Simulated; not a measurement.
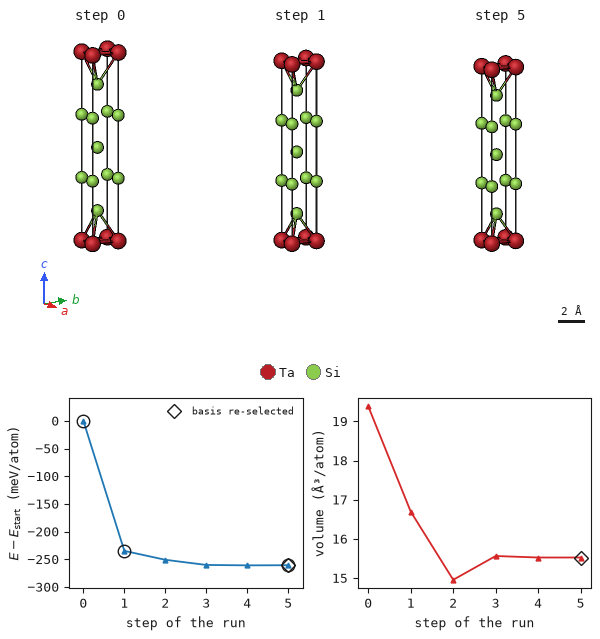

Frames of a relaxation of solid TaSi$_{5}$ (a generated structure, set up in P-6m2) (coarse preliminary run), marked on the history of the run. Style: ball-and-stick. Shown: the cell of the calculation, slightly off an axis.

The calculation used DFT PBE, scalar-relativistic, plane waves, PAW. (plane-wave cutoff 420 eV; k-point mesh 6 × 6 × 1; occupations gaussian; smearing width 0.1 eV; no spin polarisation; cell and atoms relaxed; force threshold 0.04 eV/Å; at most 70 steps)

### What happens along the run?

The largest moves relative to the cell, 0.082 Å, are those of Si atoms. Ta stays in place. The volume changes by −19.9 %, with a = b 2.984 → 2.781 Å (−6.8 %), c 15.079 → 13.910 Å (−7.8 %). Among the contacts that change: Si–Ta 3.027 → 2.734 Å, Ta–Ta 2.984 → 2.781 Å. Among the angles between lasting bonds that change: Ta–Si–Ta 59.1° → 61.1°. The space group stays P-6m2 (No. 187). After 4 accepted moves (5 points after the start) the energy has fallen by 261 meV per atom. The largest force component goes from 1.1 to 0.03 eV/Å. Pressure: −15.83 GPa at the start and −0.17 GPa at the end. At 1 point the geometry stayed and the basis and grid were re-selected for the new cell (energy shift of 0.2 meV per atom at most each time). The run took 14 s on 1 thread of Arm Neoverse V1, on a shared host, peak memory 0.32 GiB. Energy changes below include the shifts from bases selected anew. From step 0 to 1: Si atoms move most (0.12 Å), volume −13.9 %, energy −235 meV per atom. From step 1 to 5: Si atoms move most (0.05 Å), volume −7.0 %, energy −25.9 meV per atom.

| step | E − E(0), meV/atom | largest force component, eV/Å | pressure, GPa | volume, Å³/atom | note |
| --- | --- | --- | --- | --- | --- |
| 0 | 0.00 | 1.1294 | -15.83 | 19.380 |  |
| 1 | -234.81 | 0.1461 | -6.43 | 16.695 |  |
| 2 | -250.91 | 0.2871 | 4.55 | 14.956 |  |
| 3 | -260.23 | 0.0473 | -0.22 | 15.564 |  |
| 4 | -260.94 | 0.0300 | -0.15 | 15.525 |  |
| 5 | -260.71 | 0.0300 | -0.17 | 15.525 | same geometry, new basis |
